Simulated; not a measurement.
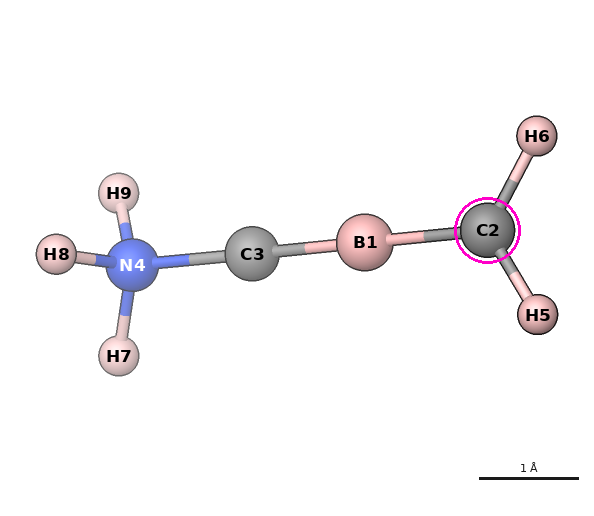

Orthographic view. Atoms fade into the background with distance from the viewer. State: charge +1, singlet. The computed structure is the end point of a PBE0-D4/def2-TZVP optimisation. No frequency run is at hand to confirm it as a minimum.

Q: Which atoms are bonded to the circled atom?

A: The circled atom is C2; it is bonded to B1, H5, H6.

Q: What is the shortest path along bonds from the circled atom to N4?

A: C2–B1–C3–N4, 3 bonds; through space the two are 4.17 Å apart.

Q: Of N4 and H8, which is nearer the viewer?

A: H8; the bond to N4 points away from the viewer, so it looks shorter than its 1.03 Å.

Run time: the PBE0-D4/def2-TZVP run behind this (9 atoms in its input) needed 54 s on 2 threads of Arm Neoverse V2. The host was shared with other jobs. The program was a development build.
